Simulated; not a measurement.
## linear Au chain: one bond drawn out

Wanted: the passage from contact to tunnelling in a linear Au chain.

Method: DFT PBEsol, plane waves, PAW; relaxation of a chain's period, in the first sound run; inputs show where later runs differ.

### Step 1. The structure

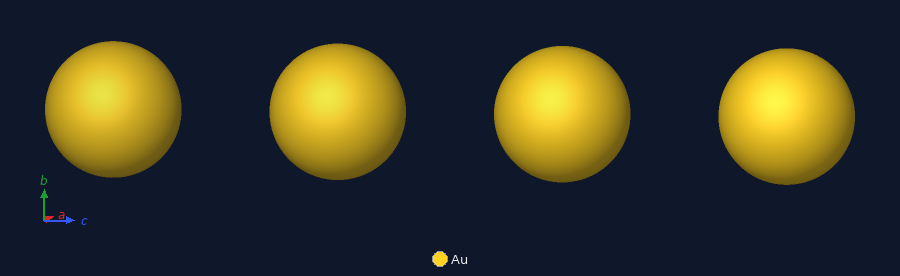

Start, viewed from the side, with the c axis across the page; gold yellow. 1×1×3 cells are drawn. Some periodic images of atoms are drawn too.

The cell holds 1 atom: 1 Au. Its edges and angles: a = 7.500 Å, b = 7.500 Å, c = 2.530 Å, α = 90.0°, β = 90.0°, γ = 90.0°. Vacuum lies along a and b. The structure's axis is c.

### Step 2. Relaxation of atoms and period

Band widths follow the bond lengths, so the chain is relaxed first. The atoms and the third cell vector are free; the box across stays fixed as vacuum. Moments are seeded so that a magnetic state can form if it lies lower. A Fermi-Dirac smearing is set since the result may be a metal. The pressure printed is a third of the stress's trace over the whole box, vacuum included; only the stress along the axis is relaxed.

Contents of input.yaml:

```yaml
crystal:
  lattice:
    - [7.5, 0.0, 0.0]
    - [0.0, 7.5, 0.0]
    - [0.0, 0.0, 2.5296]
  atoms:
    - { symbol: Au, position: [0.5, 0.5, 0.0], spin: 0.5 }
magnetization:
  spin_polarized: true
kpoints:
  mp_grid: { grid: [1, 1, 32] }
scf:
  occupations: { method: fermi_dirac, width: 0.05 }
hamiltonian:
  xc: pbesol
relax:
  cell: { fix: [a, b, alpha, beta, gamma] }
  max_steps: 60
```

The run is started by

```sh
$ dft run input.yaml --threads 4 --pin off --max-ram 8192MiB --backend cpu --events-out ev --progress --plain --runs-dir out
```

Numbers of over 12 decimals in the logs are rounded to 6 here.

The program printed:

```text
Engine: dft, x86_64-unknown-linux-gnu
Pseudopotentials: kind: paw
Pseudopotential: Au, paw, valence charge 19, recommended cutoff 420 eV (normal), Au.paw
Functional definition: PBEsol
  exchange = pbesol_x
  correlation = pbesol_c
Crystal: 1 atoms, lattice volume = 142.290 Å³
Basis set: ecut = 420 eV, 2777 PW (Γ), exchange–correlation on 108×108×36 points (8 copies of the dense FFT grid, shifted against one another)
Bands: 14, of which v1, the nominal top of the filled ones, is band 10 counted from 1 (9 counted from 0)
Symmetry: 16 space group operations
Space group: P4/mmm (ITA 123), of the structure as read, at distance tolerance 5.2e-5 Å
Magnetic group: BNS 123.339 (UNI 999), of the structure as read, at distance tolerance 5.2e-5 Å
k-points: 17 of 32
Non-local potential: Au, projectors of the file, l = 0: 3, l = 1: 2, l = 2: 2, l = 3: 1
PAW form: soft (Blöchl's): semilocal exchange-correlation on the pseudo side does not see the compensation charge
PAW frozen core: Au, regenerated for the run's functional, and the local potential with it (the file was generated under x = pbe(κ = 0.804, μ = 0.219515), c = pbe(β = 0.066725))
PAW one-centre angular grid: Au, 590 points (default); XC on 64 Gauss nodes
Initial density: superposition of atomic densities (neutral atoms: chi_scale 0, normalization atom)
Starting moments: Σ|m| = 0.5 μB on 1 of 1 site
Initial wavefunctions: pseudopotential atomic-orbital guess
Functional: x = pbesol(κ = 0.804, μ = 0.123457), c = pbesol(β = 0.046)
SCF iter   1: F=—  HF=-13005.324633 eV  |F-HF|=—  |Δ(HF+E_count)|=         —  Δρ=1.55e-2 (↑1.55e-2 ↓9.74e-3)  dr2=7.59e-1  dr2_m=5.53e-2  M=0.254 μB ∫|m|=0.258 μB  β_m=0.30  ethr=3.10e-3  ⟨swp⟩=5.6  Hψ=2503  notcnv=0
preconditioner: auto → LDOS  [metal: Δε(μ)=0.013 eV  Ē_g=8.029 eV  σ=0.050 eV  W_gap=0.07  n_scr=20 (ndim 8)  ℏωp=10.3 eV  f_vac=0.721  D(μ)=1.65/eV (n_scr^D=8)]
spin=Collinear: LDOS preconditioning applied to the charge; magnetization (m = ρ↑ − ρ↓) channel mixes plain (no charge-response kernel on spin).
SCF iter   2: F=—  HF=-13005.203317 eV  |F-HF|=—  |Δ(HF+E_count)|=   1.21e-1  Δρ=9.48e-3 (↑9.48e-3 ↓5.70e-3)  dr2=2.00e-1  dr2_m=3.62e-2  M=0.189 μB ∫|m|=0.201 μB  β_m=0.30  ethr=3.10e-3  ⟨swp⟩=2.0  Hψ=885  notcnv=0  defer=9
preconditioner: auto → Resta (q_TF=auto, 1.951 Å⁻¹)  ε∞=2.6  [insulator: Δε(μ)=0.152 eV  Ē_g=8.230 eV  σ=0.050 eV  W_gap=0.64  n_scr=20 (ndim 8)  ℏωp=10.3 eV  f_vac=0.726  D(μ)=1.19/eV (n_scr^D=8)  ε∞_Penn≈2.6  vacuum switching on, ρ_ref=4.9e-3 e/Å³]
spin=Collinear: Resta preconditioning applied to the charge; magnetization (m = ρ↑ − ρ↓) channel mixes plain (no charge-response kernel on spin).
SCF iter   3: F=—  HF=-13005.159280 eV  |F-HF|=—  |Δ(HF+E_count)|=   4.40e-2  Δρ=4.90e-3 (↑4.37e-3 ↓4.90e-3)  dr2=1.06e-2  dr2_m=2.40e-2  M=0.164 μB ∫|m|=0.167 μB  β_m=0.30  ethr=1.06e-3  ⟨swp⟩=2.2  Hψ=780  notcnv=0  defer=9
SCF iter   4: F=—  HF=-13005.172703 eV  |F-HF|=—  |Δ(HF+E_count)|=   1.34e-2  Δρ=4.45e-3 (↑3.16e-3 ↓4.45e-3)  dr2=8.04e-3  dr2_m=1.70e-2  M=0.134 μB ∫|m|=0.134 μB  β_m=0.30  ethr=5.56e-5  ⟨swp⟩=2.9  Hψ=1052  notcnv=0  defer=9
SCF iter   5: F=—  HF=-13005.172660 eV  |F-HF|=—  |Δ(HF+E_count)|=   4.30e-5  Δρ=2.52e-3 (↑2.52e-3 ↓2.41e-3)  dr2=1.64e-4  dr2_m=7.85e-3  M=0.138 μB ∫|m|=0.139 μB  β_m=0.30  ethr=4.23e-5  ⟨swp⟩=2.4  Hψ=738  notcnv=0  defer=10
SCF iter   6: F=—  HF=-13005.173752 eV  |F-HF|=—  |Δ(HF+E_count)|=   1.09e-3  Δρ=1.99e-3 (↑1.85e-3 ↓1.99e-3)  dr2=6.00e-5  dr2_m=4.79e-3  M=0.127 μB ∫|m|=0.128 μB  β_m=0.30  ethr=8.65e-7  ⟨swp⟩=2.0  Hψ=780  notcnv=0  defer=10
SCF iter   7: F=—  HF=-13005.174344 eV  |F-HF|=—  |Δ(HF+E_count)|=   5.92e-4  Δρ=1.51e-3 (↑1.47e-3 ↓1.51e-3)  dr2=7.29e-6  dr2_m=2.88e-3  M=0.120 μB ∫|m|=0.121 μB  β_m=0.30  ethr=3.16e-7  ⟨swp⟩=1.5  Hψ=568  notcnv=0  defer=10
Mixer restart at iter 7: flushing history
spin-set hold released at iteration 7 (site moments contracting): the magnetisation degrees of freedom join the quasi-Newton model from the next iteration; the mixer history was flushed
SCF iter   8: F=—  HF=-13005.174718 eV  |F-HF|=—  |Δ(HF+E_count)|=   3.74e-4  Δρ=1.21e-3 (↑1.16e-3 ↓1.21e-3)  dr2=7.71e-6  dr2_m=1.84e-3  M=0.112 μB ∫|m|=0.113 μB  β_m=0.57  ethr=3.84e-8  ⟨swp⟩=2.0  Hψ=637  notcnv=0  defer=10
SCF iter   9: F=—  HF=-13005.175507 eV  |F-HF|=—  |Δ(HF+E_count)|=   7.88e-4  Δρ=4.11e-4 (↑4.11e-4 ↓3.63e-4)  dr2=6.96e-6  dr2_m=1.95e-4  M=0.079 μB ∫|m|=0.080 μB  β_m=0.82  ethr=3.84e-8  ⟨swp⟩=2.5  Hψ=989  notcnv=0  defer=10
[...]
SCF iter  14: F=—  HF=-13005.175834 eV  |F-HF|=—  |Δ(HF+E_count)|=   6.47e-7  Δρ=1.12e-6 (↑4.98e-7 ↓1.12e-6)  dr2=3.33e-9  dr2_m=3.53e-10  M=-0.000 μB ∫|m|=0.000 μB  β_m=0.97  ethr=5.26e-10  ⟨swp⟩=3.0  Hψ=1891  notcnv=0
SCF iter  15: F=—  HF=-13005.175834 eV  |F-HF|=—  |Δ(HF+E_count)|=  6.37e-11  Δρ=6.43e-7 (↑6.43e-7 ↓2.68e-7)  dr2=2.80e-10  dr2_m=2.40e-10  M=-0.000 μB ∫|m|=0.000 μB  β_m=0.98  ethr=1.75e-11  ⟨swp⟩=3.0  Hψ=1120  notcnv=0
SCF iter  16: F=-13005.175834 eV  HF=-13005.175834 eV  |F-HF|=0.00e0  |Δ(HF+E_count)|=  7.24e-10  Δρ=3.17e-8 (↑2.56e-8 ↓3.17e-8)  dr2=2.10e-12  dr2_m=6.19e-13  M=-0.000 μB ∫|m|=0.000 μB  ethr=1.47e-12  ⟨swp⟩=2.9  Hψ=1075  notcnv=0
WARN: the starting moments were not kept: the SCF closed with an absolute magnetisation of 4.9e-6 μB, where they sum to 0.5 μB in size (1 site). That is at most 0.1 of that sum. Measured as dr2_m measures the in/out step, that magnetisation stands 1.0e-11 eV from none, at or under the dr2_threshold of 1.0e-7 eV: it is no larger than a step whose dr2_m would equal this threshold. The system may hold no moment; this SC [...]
SCF 1 converged in 16 iterations: F = -13005.175834 eV  dr2 = 2.10e-12
  greatest PAW one-centre occupation: 1.001 electrons in one spin orbital (limit 2), on the Au atom at site 0 (counted from 0), in its partial waves of l = 0
relax step   1: F+E_penalty+E_count = -13005.17583405 eV  Δ(F+E_penalty+E_count) = +0.000e0 eV  max|allowed force component| = 0.000e0 eV/Å  Δτ_max = 0.0000 Å  P = -0.071 GPa  Ω = 142.290 Å³  fix = [a, b, alpha, beta, gamma]  reactions: a -0.081, b -0.081 GPa  (16 SCF iters, dr2 threshold 1.00e-7 eV, accepted)
Initial density: handed on by an earlier stage of this run
Starting moments: Σ|m| = 0.5 μB on 1 of 1 site; this step starts from the density that it was given
Initial wavefunctions: pseudopotential atomic-orbital guess (no wavefunctions were taken with the density)
iter 1 solved again at ethr=4.88e-7 eV; its pass at ethr=3.10e-3 eV (dr2=9.27e-5 eV) is discarded
SCF iter   1: F=—  HF=-13005.175834 eV  |F-HF|=—  |Δ(HF+E_count)|=         —  Δρ=5.10e-7 (↑4.96e-7 ↓5.10e-7)  dr2=1.44e-9  dr2_m=6.28e-13  M=-0.000 μB ∫|m|=0.000 μB  β_m=0.30  ethr=4.88e-7  ⟨swp⟩=3.1  Hψ=3940  notcnv=0
eigensolver tolerance schedule: the retry pair's looser diagonalisation over-reported the residual by 64309.89 of it (diagonalisation noise at an unbounded share of the residual, at the tolerance the schedule requests for it); recorded, not acted on — ethr = c·dr2/N_el stays at c = 1.0e-1
preconditioner: auto → Resta (q_TF=auto, 1.951 Å⁻¹)  ε∞=2.4  [insulator: Δε(μ)=0.433 eV  Ē_g=8.674 eV  σ=0.050 eV  W_gap=0.52  n_scr=20 (ndim 8)  ℏωp=10.3 eV  f_vac=0.728  D(μ)=2.35/eV (n_scr^D=12)  ε∞_Penn≈2.4  vacuum switching on, ρ_ref=5.5e-3 e/Å³]
spin=Collinear: Resta preconditioning applied to the charge; magnetization (m = ρ↑ − ρ↓) channel mixes plain (no charge-response kernel on spin).
SCF iter   2: F=—  HF=-13005.175834 eV  |F-HF|=—  |Δ(HF+E_count)|=   4.16e-7  Δρ=4.09e-7 (↑4.03e-7 ↓4.09e-7)  dr2=1.02e-9  dr2_m=4.02e-13  M=-0.000 μB ∫|m|=0.000 μB  β_m=0.23  ethr=7.58e-12  ⟨swp⟩=3.4  Hψ=1028  notcnv=0
SCF iter   3: F=—  HF=-13005.175834 eV  |F-HF|=—  |Δ(HF+E_count)|=  1.56e-10  Δρ=2.09e-7 (↑2.02e-7 ↓2.09e-7)  dr2=2.52e-10  dr2_m=3.68e-13  M=-0.000 μB ∫|m|=0.000 μB  β_m=0.28  ethr=5.35e-12  ⟨swp⟩=1.0  Hψ=476  notcnv=0
SCF iter   4: F=—  HF=-13005.175834 eV  |F-HF|=—  |Δ(HF+E_count)|=  4.18e-11  Δρ=9.48e-8 (↑8.60e-8 ↓9.48e-8)  dr2=4.59e-11  dr2_m=2.96e-13  M=-0.000 μB ∫|m|=0.000 μB  β_m=0.64  ethr=1.33e-12  ⟨swp⟩=1.2  Hψ=514  notcnv=0
SCF iter   5: F=—  HF=-13005.175834 eV  |F-HF|=—  |Δ(HF+E_count)|=  1.27e-11  Δρ=7.09e-8 (↑6.00e-8 ↓7.09e-8)  dr2=2.40e-11  dr2_m=1.77e-13  M=-0.000 μB ∫|m|=0.000 μB  β_m=0.82  ethr=1.00e-12  ⟨swp⟩=1.0  Hψ=476  notcnv=0
SCF iter   6: F=-13005.175834 eV  HF=-13005.175834 eV  |F-HF|=3.64e-12  |Δ(HF+E_count)|=  1.82e-12  Δρ=3.09e-8 (↑1.85e-8 ↓3.09e-8)  dr2=3.22e-12  dr2_m=1.03e-13  M=-0.000 μB ∫|m|=0.000 μB  ethr=1.00e-12  ⟨swp⟩=4.0  Hψ=1876  notcnv=0
the starting moments were not kept: the SCF closed with an absolute magnetisation of 2.8e-6 μB, where they sum to 0.5 μB in size (1 site). That is at most 0.1 of that sum. Measured as dr2_m measures the in/out step, that magnetisation stands 5.0e-12 eV from none, at or under the dr2_threshold of 1.0e-11 eV: it is no larger than a step whose dr2_m would equal this threshold.
SCF 2 converged in 6 iterations: F = -13005.175834 eV  dr2 = 3.22e-12
relax step   2: F+E_penalty+E_count = -13005.17583405 eV  Δ(F+E_penalty+E_count) = +1.564e-10 eV  max|allowed force component| = 0.000e0 eV/Å  Δτ_max = 0.0000 Å  P = -0.071 GPa  Ω = 142.290 Å³  fix = [a, b, alpha, beta, gamma]  reactions: a -0.081, b -0.081 GPa  stress off target by 4.90e-2 GPa on what of the cell is left free  SCF on the basis re-selected at this cell (its energy is not comparable with the rows above)  (6 SCF iters)
basis re-selected at this cell: Δ(F+E_penalty+E_count) = +1.564e-10 eV, ΔP = +0.000 GPa vs the last step (what re-selecting the basis moved, of the pressure what is left beyond the Pulay correction that the steps carried, after the strain that the cell walked since its last selection, with what the two solves' SCF thresholds leave and, on support functions, any second-order correction that the steps lacked; it is no  [...]
SCF converged after 6 iterations
Magnetization: -0.0000 μB (9.5000 up, 9.5000 down)
Absolute magnetization: 0.0000 μB (∫|ρ↑−ρ↓|, with the PAW one-centre terms)
Spin contamination: 0.0000 ħ² per cell (⟨S²⟩ above its minimum at these occupations)
Per-site moments (μB) at R_I (Å): [(-2.5547916106940206e-6, 1.04346)]
Free energy (F): -13005.175834 eV
Harris-Foulkes:  -13005.175834 eV  (|F-HF|=3.64e-12)
Internal energy: -13005.157770 eV  (E = F + TS)
E sigma→0 (E₀):  -13005.166802 eV
Entropy (-TS):   -0.018064 eV (-18.064 meV/atom)
Fermi energy:    -3.473071 eV
--- Per-component energies (eV) ---
  E_band       = -617.604016
  E_kinetic    = 605.902957
  E_local      = -5736.839513  (includes V_loc(G=0)·N_el)
  E_nonlocal   = 78.465465
  E_hartree    = 2536.203341
  E_xc         = -224.238911
  E_vxc        = -271.287467  (∫ρ·V_xc dr)
  E_paw        = -9567.045082  (= ΣΔE_a)
  E_vpaw       = -366.253662  (= ΣTr[D̂ρ^β])
  E_aug_tail   = 0.001399  (compensation charges beyond the density's cutoff)
  E_ewald      = -697.916906
  E_core_change = 0.309479  (= ΣΔE_core)
  E_smearing   = -0.018064  (= −TS)
  E_closure    = 0.000000  (closes the sum)
  Σ components = -13005.175834   (vs F -13005.175834, Δ=0.00e0)
--- Forces (eV/Å), atoms counted from 1 ---
  atom   1  Au     0.00000000     0.00000000     0.00000000
  max |Σ_I F_I| component: 4.04e-28 eV/Å
--- Stress (GPa, compression-positive) ---
       -0.081467       0.000000       0.000000
        0.000000      -0.081467       0.000000
        0.000000       0.000000      -0.049006
  P = ⅓ Tr σ = -0.0706 GPa (-0.706 kbar)
--- Relaxed structure (1 steps of the walk, 1 accepted, 1 SCFs on fresh bases) ---
  F+E_penalty+E_count = -13005.17583405 eV   max|allowed force component| = 0.000e0 eV/Å   (the final SCF, on the basis selected at the relaxed cell)
  cell:  # Å, volume = 142.2900 Å³
    - [7.5, 0.0, 0.0]
    - [0.0, 7.5, 0.0]
    - [0.0, 0.0, 2.5296]
  atoms:
    - { symbol: Au, position: [0.5, 0.5, 0.0] }
```

Elapsed: 2.3 s, on 4 threads of Intel Xeon Platinum 8375C at 2.90GHz (Ice Lake), shared host; peak memory 0.47 GiB.

Little changed from the start: no atom moved by 0.005 Å and no cell edge by 0.1 %.

Numbers from this step:

```
energy at zero smearing    : -13005.1668 eV
cell length along the wire : 2.530 Å
```

The cell's length comes to 2.530 Å with no moment.

### Step 3. The wire at its relaxed period

This step: DFT PBEsol, plane waves, PAW; channels and complex bands of a perfect chain.

At the relaxed period the Bloch states of the perfect chain are found at each energy: those that move forward count the open channels, and those that decay describe how a disturbance dies away inside the wire itself. An energy step of 0.035 eV is under the 0.039 eV that the program asks for its thermal average at 300 K.

input.yaml, the sections that differ from step 2:

```yaml
crystal:
  lattice:
    - [7.5, 0.0, 0.0]
    - [0.0, 7.5, 0.0]
    - [0.0, 0.0, 2.5296]
  atoms:
    - { symbol: Au, position: [0.5, 0.5, 0.0] }
output:
  transmission:
    e_range: [-2, 2]
    de: 0.035
    kmesh: [1, 1]
    reduced_basis: true
    leads: [[0, 0]]
# kpoints, scf, hamiltonian: as in step 2
# magnetization: removed
# relax: removed
```

The program printed:

```text
[...]
Crystal: 1 atoms, lattice volume = 142.290 Å³
Basis set: ecut = 420 eV, 2777 PW (Γ)
Bands: 14, of which v1, the nominal top of the filled ones, is band 10 counted from 1 (9 counted from 0)
Symmetry: 16 space group operations
[...]
k-points: 17 of 32
[...]
SCF iter   1: F=—  HF=-13005.174721 eV  |F-HF|=—  |Δ(HF+E_count)|=         —  Δρ=1.94e-3  dr2=4.18e-3  ethr=1.77e-3  ⟨swp⟩=5.8  Hψ=1356  notcnv=0
[...]
SCF iter   6: F=-13005.175891 eV  HF=-13005.175891 eV  |F-HF|=1.03e-8  |Δ(HF+E_count)|=   5.37e-9  Δρ=1.91e-6  dr2=3.04e-9  ethr=5.26e-10  ⟨swp⟩=4.5  Hψ=920  notcnv=0
SCF 1 converged in 6 iterations: F = -13005.175891 eV  dr2 = 3.04e-9
[...]
transmission: 4 of 24 steps passed
transmission: 8 of 24 steps passed
[...]
transmission: 24 of 24 steps passed
SCF converged after 6 iterations
Free energy (F): -13005.175891 eV
[...]
Internal energy: -13005.157827 eV  (E = F + TS)
E sigma→0 (E₀):  -13005.166859 eV
Entropy (-TS):   -0.018064 eV (-18.064 meV/atom)
Fermi energy:    -3.473259 eV
[...]
--- Band table (eV; the first three rows and the last of 17) ---
  k-point 0: bands = [... 6 lower, -5.0404, -4.7022, -3.4808, -3.4808, 0.7851, 0.7851, 2.6201, 4.0436]
  k-point 1: bands = [... 6 lower, -5.0347, -4.6884, -3.5311, -3.5311, 0.8357, 0.8357, 2.6421, 4.0653]
  k-point 2: bands = [... 6 lower, -5.0178, -4.6470, -3.6738, -3.6738, 0.9809, 0.9809, 2.7079, 4.1306]
  k-point 16: bands = [... 6 lower, -4.4115, -4.4108, -3.6402, 1.3381, 3.5753, 6.5555, 6.5555, 8.2641]
--- Transmission ---
  basis      : 497 plane waves across, 4 finite elements along
  points     : 1, standing for a mesh of 1 x 1
  filling    : by the input's occupations and mesh, since the crystals that have channels conduct as metals do. If one of these is a semiconductor, that mesh has misplaced its level
  energies   : 115 from -2.000000 to 1.990000 eV about the Fermi level, 0.035000 eV apart; the leads are filled to 0.000000 eV, and channels, transmission and decay are at -0.005000 eV
  crystal 0  : Au1, at the sites [0, 0], period 2.5296 Å: whole cells are its period
    offset         : up to 0.0000 Å between an atom of the period and one for which it stands
    filled         : 17.2 meV over the level at which it is neutral
    channels       : 1.000000e0 a spin
    conductance    : 2.5522e14 S/m² at 300 K; may be off by some 0.1 % by where its bands' edges are placed, 17.8 % from the distance to neutral
```

Wall time 6.5 s (4 threads); peak memory 0.51 GiB; 22 s of CPU time.

Numbers from this step:

- energy at zero smearing: -13005.1669 eV
- channels at the energy nearest the Fermi level, one spin: 1
- conductance of the lead as this run defines it: 1.853 G₀
- band gap: 0 eV

Table of open channels of the lead, one spin by energy, zero at the Fermi level:

```
energy (eV)  open channels of the lead, one spin
     -2.000                                    3
     -1.790                                    3
     -1.615                                    3
     -1.405                                    5
     -1.195                                    6
     -0.985                                    6
     -0.810                                    4
     -0.600                                    4
     -0.390                                    4
     -0.215                                    4
     -0.005                                    1
      0.205                                    1
      0.415                                    1
      0.590                                    1
      0.800                                    1
      1.010                                    1
      1.185                                    1
      1.395                                    1
      1.605                                    1
      1.815                                    1
```

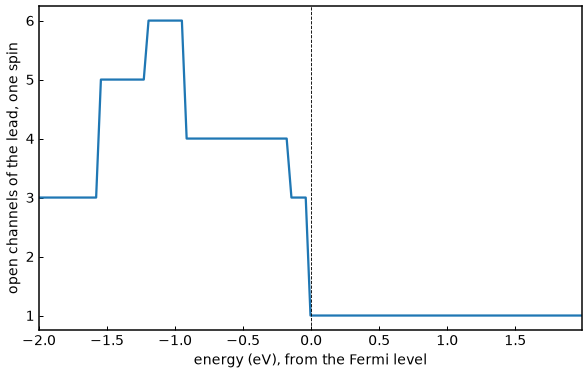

Open channels of the lead, one spin, plotted against energy.

The slowest values at each energy, most degenerate partners merged, listed up to 1.5 1/Å. Im kz of the slowest decaying states against energy, zero at the Fermi level:

```
energy (eV)  decay 1 (Å⁻¹)  decay 2 (Å⁻¹)  decay 3 (Å⁻¹)  decay 4 (Å⁻¹)
    -2.0000          0.568          0.621          0.624           1.49
    -1.7550          0.424          0.428          0.473           1.46
    -1.5100          0.348           1.44           1.46              -
    -1.2650          0.125           1.42           1.44              -
    -0.9850           1.39           1.41              -              -
    -0.7400          0.406          0.407           1.37           1.39
    -0.4950          0.575          0.575           1.34           1.37
    -0.2500          0.683          0.684           1.32           1.35
    -0.0050         0.0180          0.197          0.763          0.763
     0.2400          0.165          0.313          0.826          0.826
     0.4850          0.225          0.394          0.877          0.877
     0.7650          0.270          0.465          0.925          0.925
     1.0100          0.298          0.515          0.961          0.961
     1.2550          0.319          0.557          0.992          0.992
     1.5000          0.334          0.592           1.02           1.02
     1.7450          0.343          0.623           1.04           1.04
```

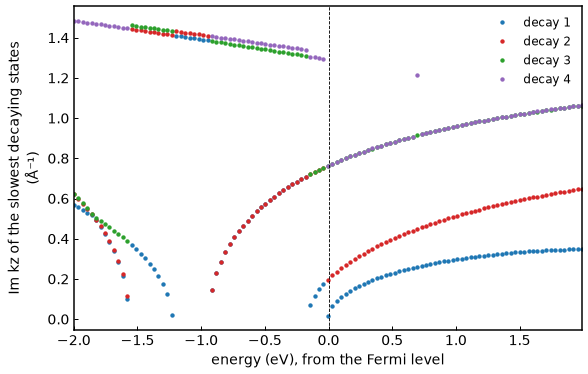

Im kz of the slowest decaying states, plotted against energy.

By hand: the program gives 2.5522 × 10^14 S/m² over the cell's cross-section of 56.25 Å² = 5.625 × 10^-19 m², so one cell conducts 1.436 × 10^-4 S. Divided by G0 = 2e²/h = 7.748 × 10^-5 S this is 1.85 G0, a resistance of 6.97 kΩ.

At the computed energy nearest the Fermi level there are 1 channel a spin, and the thermal average gives 1.85 G₀.

[end of part 1 of 3]

[Logs are printed without paths, hosts, clocks, repeated set-up lines and the standing remarks that a program may print on its own settings, such as how far it seeks lower states.]

[Hosts, paths, dates, database ids (printed as entryN), source tags and the programs' standing remarks are cut or masked in the printed files.]
